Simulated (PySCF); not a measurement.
Single-point calculation, with input and output: CH6N2

CH6N2, SMILES CNN, computed with PBE0/cc-pVDZ, RKS (PySCF 2.14.0).

The geometry comes from this level: PBE0-D4/def2-TZVP.

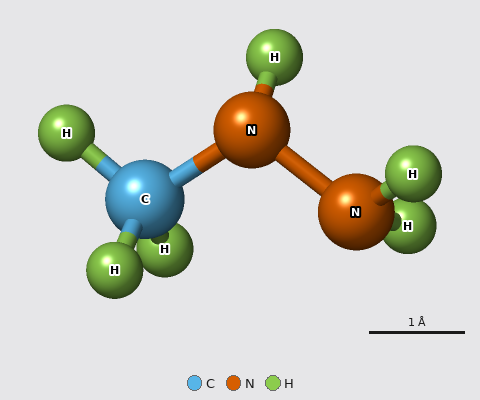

*The structure (ball-and-stick view, seen at a tilt).*

## The input (run.py)
```python
from pyscf import gto, dft

mol = gto.M(
    atom='input.xyz',
    verbose=3,
    spin=0,
    basis='cc-pvdz',
    max_memory=1860,
)

mf = dft.RKS(mol)
mf.xc = 'pbe0'
mf.grids.level = 5
mf.conv_tol = 1e-10
mf.kernel()
if not mf.converged:
    mf = mf.newton().run(mf.mo_coeff, mf.mo_occ)

e_tot = mf.e_tot
print(f'total energy: {e_tot:.8f} hartree')
```

## File input.xyz
```
9
CH6N2
C     -0.632300     0.772800    -0.416900
N      0.617000     0.174400    -0.007000
N      0.386900    -0.878100     0.905200
H     -1.339400     0.063700    -0.877000
H     -0.423200     1.566400    -1.138500
H     -1.118900     1.213000     0.454700
H      1.126500    -0.146800    -0.824300
H      0.164900    -1.755100     0.439600
H      1.218500    -1.010300     1.464200
```

Command:
```bash
OMP_NUM_THREADS=1 python run.py
```

## What the program printed
```
[file] SyntaxWarning: invalid escape sequence '\W'
  S = {(paw_set(r)[0], bool(re.search(r"spin_orbit\W+true|paw_fr", str((r.get("files") or {}).get("input") or "")) or re.search("(?i)spin.orbit\W+(value\W+)?(true|yes)|value\W+spin-orbit", json.dumps(r.get("inputs"), default=str)))) for r in records}
converged SCF energy = -151.000719131033
total energy: -151.00071913 hartree
```

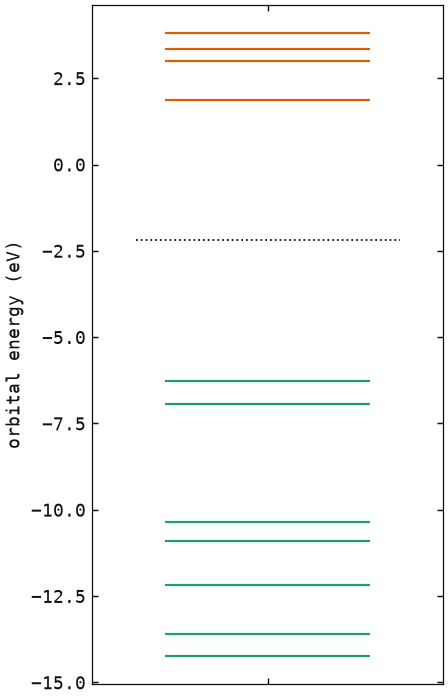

*Orbital energies near the frontier; the dotted line parts filled from empty levels, and levels within 0.02 eV of each other stand side by side.*

Highest filled −6.26 eV, lowest empty 1.87 eV, 8.13 eV apart.

## Results in brief

- outcome: converged
- total energy: −151.000719 hartree
- basis functions: 72
- HOMO: −6.26 eV
- LUMO: 1.87 eV
- dipole moment: 1.86 D
- hardware: 1 thread of Arm Neoverse V1, 24 GiB of memory available, shared host
- wall time: 13 s
- peak memory: 0.36 GiB
